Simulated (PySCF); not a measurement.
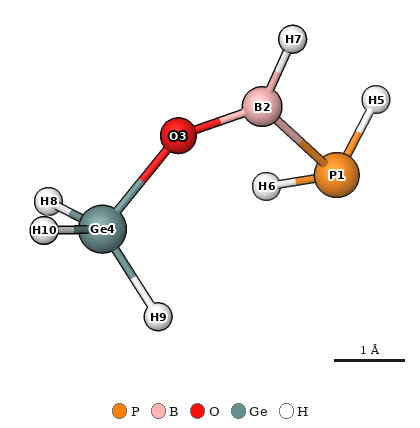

**Figure 1.** The structure as given in the input (ball-and-stick view, seen at a tilt; atoms are numbered from 1 in the order of the input). Sticks mark near contacts. Bond lengths as drawn: B–H 1.18 Å, B–O 1.32 Å, B–P 1.92 Å, Ge–H 1.49 to 1.50 Å, Ge–O 1.75 Å and H–P 1.38 to 1.39 Å.

GeBPH6O: excited-state calculation

GeBPH6O, computed with TDA B97-D/aug-pcSseg-1, vertical, gas phase, core orbitals frozen in the response (PySCF 2.14.0).

The geometry comes from this level: GFN2-xTB. It belongs to a series of runs on one base structure; here: B97-D/aug-pcSseg-1; 12 states, TDA; aux def2-qzvpp-jkfit; level_shift 0.1.

### The program's output
```
final grid: 79616 points
cycle   1  E = -2522.6777553126  dE = -3.186e-01  |g| = 1.111e+00  |ddm| = 4.075e+00
cycle   2  E = -2522.2302128353  dE =  4.475e-01  |g| = 1.878e+00  |ddm| = 2.900e+00
cycle   3  E = -2522.8272212939  dE = -5.970e-01  |g| = 1.883e-01  |ddm| = 1.881e+00
cycle   4  E = -2522.8315227822  dE = -4.301e-03  |g| = 8.775e-02  |ddm| = 3.291e-01
cycle   5  E = -2522.8321998301  dE = -6.770e-04  |g| = 1.474e-02  |ddm| = 1.004e-01
cycle   6  E = -2522.8322560075  dE = -5.618e-05  |g| = 5.529e-03  |ddm| = 3.327e-02
cycle   7  E = -2522.8322618021  dE = -5.795e-06  |g| = 1.304e-03  |ddm| = 8.316e-03
cycle   8  E = -2522.8322621975  dE = -3.955e-07  |g| = 2.144e-04  |ddm| = 2.434e-03
cycle   9  E = -2522.8322622080  dE = -1.048e-08  |g| = 6.841e-05  |ddm| = 4.232e-04
cycle  10  E = -2522.8322622091  dE = -1.053e-09  |g| = 1.321e-05  |ddm| = 1.484e-04
cycle  11  E = -2522.8322622091  dE = -5.639e-11  |g| = 3.476e-06  |ddm| = 4.096e-05
level shift removed, Fock matrix diagonalised once more
converged SCF energy = -2522.8322622091

Static polarisability (au): isotropic 76.985, principal 64.937 74.740 91.279

Singlet excitations
state   eV       nm        f      main configurations
  1   4.8572    255.3   0.01443   H->L+1 0.99
  2   5.0239    246.8   0.03253   H->L 0.91
  3   5.1973    238.6   0.02304   H->L+2 0.98
  4   5.8069    213.5   0.03580   H->L+3 0.91
  5   5.9798    207.3   0.00250   H->L+4 0.91
  6   6.1230    202.5   0.01439   H->L+5 0.68, H-1->L 0.21, H->L+6 0.09
  7   6.1521    201.5   0.01359   H->L+6 0.83, H->L+5 0.15
  8   6.2115    199.6   0.01499   H-1->L+1 0.86
  9   6.2584    198.1   0.05798   H-1->L 0.57, H->L+5 0.11, H->L+9 0.09
 10   6.3029    196.7   0.00172   H->L+7 0.94
 11   6.5227    190.1   0.01562   H->L+8 0.71, H->L+9 0.25
 12   6.5377    189.6   0.03140   H-1->L+2 0.94
```

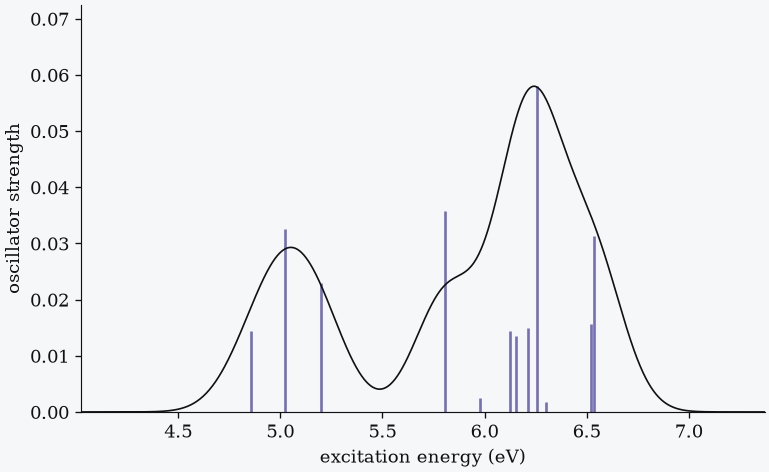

**Figure 2.** Computed excitations as sticks (degenerate states added up, dark ones marked on the axis), with a Gaussian envelope of 0.35 eV full width at half maximum, scaled to the tallest. Of the 12 states the lowest lies at 4.86 eV (f = 0.014); the strongest line is at 6.26 eV, or 198 nm (f = 0.058).

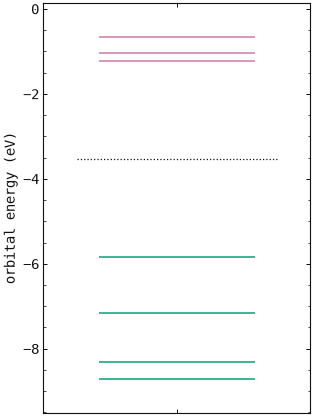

**Figure 3.** Orbital energies near the frontier; the dotted line parts filled from empty levels, and levels within 0.02 eV of each other stand side by side. Highest filled −5.84 eV, lowest empty −1.22 eV, 4.62 eV apart.

This output came from the following input.

### The input
```
{"job": {"kind": "uv", "xc": "B97-D", "basis": "aug-pcSseg-1", "nstates": 12, "ntriplets": 0, "tda": true, "scf": {"aux": "def2-qzvpp-jkfit", "level_shift": 0.1}}, "charge": 0, "multiplicity": 1}
P      1.918873    -0.244051     0.612030
B      0.822963     0.915541    -0.448729
O     -0.492790     0.802534    -0.471840
Ge    -1.736197    -0.207189     0.244498
H      2.978944    -0.355228    -0.264349
H      1.324550    -1.422427     0.186849
H      1.314425     1.802055    -1.048176
H     -1.851985    -1.408111    -0.647022
H     -1.342867    -0.570391     1.644721
H     -2.927034     0.691922     0.169490
```

The first line tells a small driver script what to run in PySCF; the rest is the geometry in Å.

Run as:
```bash
OMP_NUM_THREADS=1 python <driver script> task.json out
```

### Results in brief

| quantity | value |
| --- | --- |
| outcome | converged |
| total energy | −2522.832262 hartree |
| HOMO | −5.84 eV |
| LUMO | −1.22 eV |
| dipole moment | 1.97 D |
| mean polarisability | 76.99 a.u. |
| lowest excitation | 4.86 eV |
| hardware | 1 CPU thread, shared host |
| wall time | 19 s |
| peak memory | 0.66 GiB |

### Notes

Settings noted for this run: B97-D/aug-pcSseg-1; 12 states, TDA; aux def2-qzvpp-jkfit; level_shift 0.1. Spin–orbit coupling is left out, which matters for the heavy atoms.

Hardware: one thread of Intel Xeon Platinum 8488C. The machine was shared with other jobs.
